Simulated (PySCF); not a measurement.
## Electronic structure of C10H18Si (SMILES C=C[Si](C=C)(C=C)CCCC) in real space

```xyz
29

Si    0.4370    0.4896    0.7376
C     0.3442    0.3159    2.6032
C     1.3783    0.5360    3.4240
H    -0.6158    0.0251    3.0530
H     2.3614    0.8302    3.0380
H     1.2952    0.4338    4.5124
C     2.2355    0.5263    0.2024
C     2.8707    1.6272   -0.2176
H     2.8074   -0.4120    0.2410
H     2.3579    2.5946   -0.2755
H     3.9244    1.6179   -0.5197
C    -0.3904    2.0938    0.2218
C    -0.7120    3.0721    1.0769
H    -0.6166    2.2501   -0.8422
H    -0.5081    2.9826    2.1505
H    -1.1895    4.0033    0.7499
C    -0.4195   -0.9830   -0.0741
C    -0.4432   -0.9385   -1.6017
C    -1.0228   -2.1855   -2.2669
C    -2.4869   -2.4458   -1.9479
H     0.0995   -1.8969    0.2705
H    -1.4432   -1.0470    0.3344
H    -1.0192   -0.0560   -1.9350
H     0.5826   -0.7808   -1.9779
H    -0.9003   -2.0912   -3.3597
H    -0.4189   -3.0623   -1.9717
H    -2.8634   -3.3306   -2.4835
H    -2.6473   -2.6226   -0.8729
H    -3.1165   -1.5887   -2.2385
```

Geometry: PBE0-D3(BJ)/def2-SVP.

Method: PySCF 2.14.0, PBE0/pcSseg-1, SCF density, gas phase, non-relativistic.

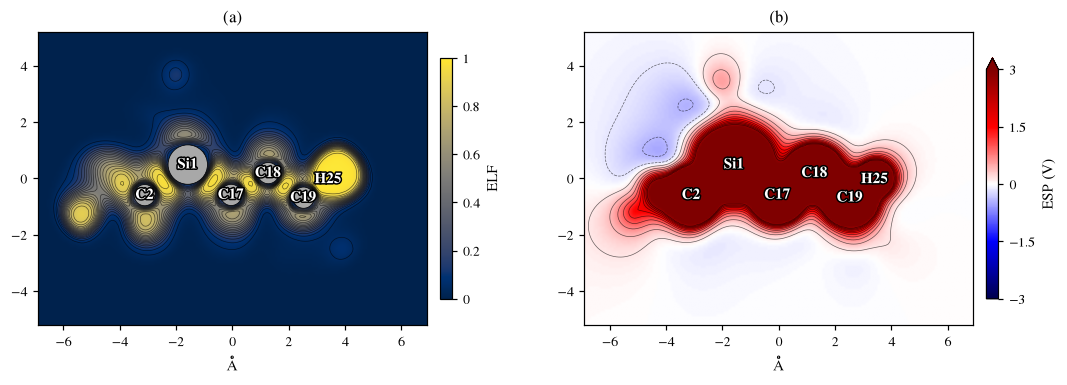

Figure 1. (a) electron localisation function; (b) electrostatic potential on the plane of atoms C17, C18 and C19. Grey discs cover the atomic cores in the ELF map.

Interpret the plot.

Answer.
- The plane passes through Si, C and H nuclei.
- C–Si (1.88 Å): the ELF peaks at about 0.95 between the atoms; localised, covalent bonding.
- C–H (1.10 Å): the ELF climbs to about 1 towards the hydrogen, as it does in any bond to H; an ordinary covalent bond to hydrogen.
- C–C (1.53 Å): the ELF peaks at about 0.95 between the atoms; a covalent bond.
- In this plane, outside the dense part of the molecule, the potential is most negative (−0.5 V) near C3, which lies off the plane.

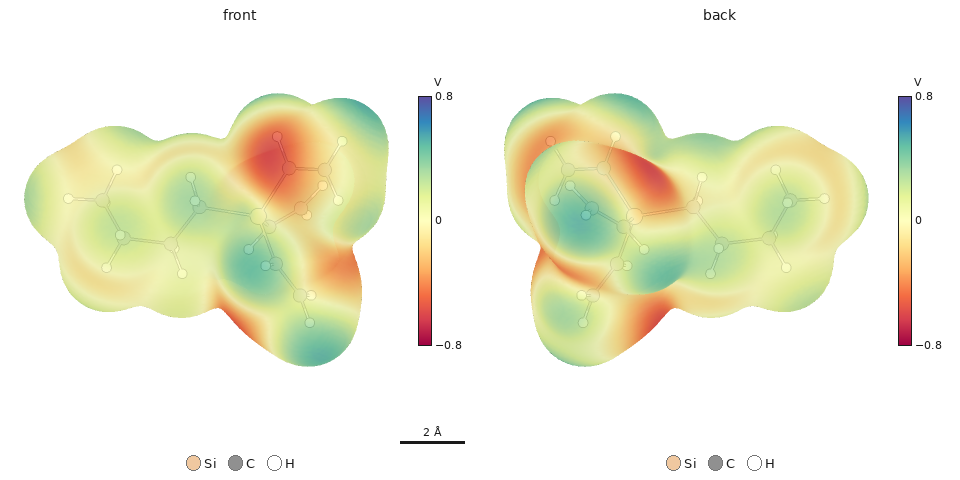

Figure 2. The molecular electrostatic potential painted on the density surface at 0.001 e/bohr³, seen from the front and from behind; the colour scale runs from red (negative) to blue (positive).

Which sites attract a positive test charge, and which a negative one?

Answer. A positive charge is drawn to the negative regions and a negative charge to the positive ones. The most negative region (about −0.6 V) lies over the π face of the C atoms, the most positive (about +0.5 V) over the H atoms.

What dipole moment does the calculation give?

Answer. Its dipole moment is 0.11 D.

The PBE0/pcSseg-1 NMR shielding run behind this (29 atoms in its input) took 50 s on 2 threads of Intel Xeon 6975P-C, with a peak memory of 2.7 GiB. The host was shared with other jobs, which can slow a run.
